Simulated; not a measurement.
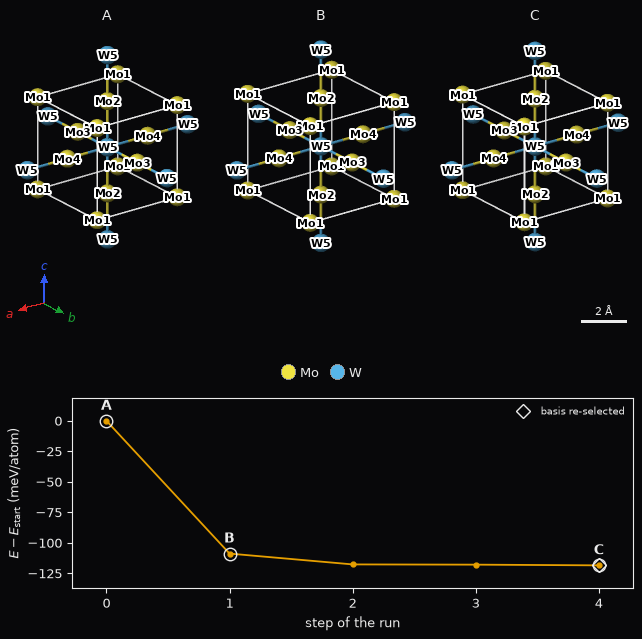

Frames of a relaxation of crystalline Mo₄W (a generated structure, set up in Pm-3m) (coarse preliminary run), marked on the history of the run. Style: ball-and-stick. Shown: the cell of the calculation, from a free direction.

Computed with DFT PBE, scalar-relativistic, plane waves, PAW. (plane-wave cutoff 420 eV; k-point mesh 4 × 4 × 4; occupations gaussian; smearing width 0.1 eV; no spin polarisation; cell and atoms relaxed; force threshold 0.04 eV/Å; at most 70 steps)

Describe the path.

After 3 accepted moves (4 points after the start) the energy has fallen by 118 meV per atom. All forces vanish by symmetry, so only the cell relaxes. The pressure goes from 19.59 to 0.03 GPa. The SCF was repeated once at an unchanged geometry on a basis and grid sized afresh for the cell, which shifted the energy by 0.6 meV per atom at most. The atoms keep their places relative to the cell (all moves are under 0.005 Å). The drawn cell changes as follows: a = b = c 4.493 → 4.663 Å (+3.8 %); the volume changes by +11.7 %. Some distances before and after: Mo2–W5 2.247 → 2.331 Å. The space group stays Pm-3m (No. 221). Energy changes below include the shifts from bases selected anew. From step 0 to 1: volume +15.3 %, energy −109 meV per atom. From step 1 to 4: volume −3.1 %, energy −9.6 meV per atom.

```tsv
step	E − E(0), meV/atom	pressure, GPa	volume, Å³/atom	note
0	0.00	19.59	18.141	
1	-108.73	-4.29	20.926	
2	-117.59	-0.63	20.365	
3	-117.79	0.02	20.272	
4	-118.36	0.03	20.272	same geometry, new basis
```

Timing: the PBE cell relaxation behind this (5 atoms in its input) needed 11 s (wall time) on one thread of Arm Neoverse V1, with a peak memory of 0.37 GiB. Launch command: `dft run input.yaml --threads 1 --pin off --max-ram 2048MiB --backend cpu --events-out ev --progress --plain --runs-dir out`. The host was shared, and the program was a development build.
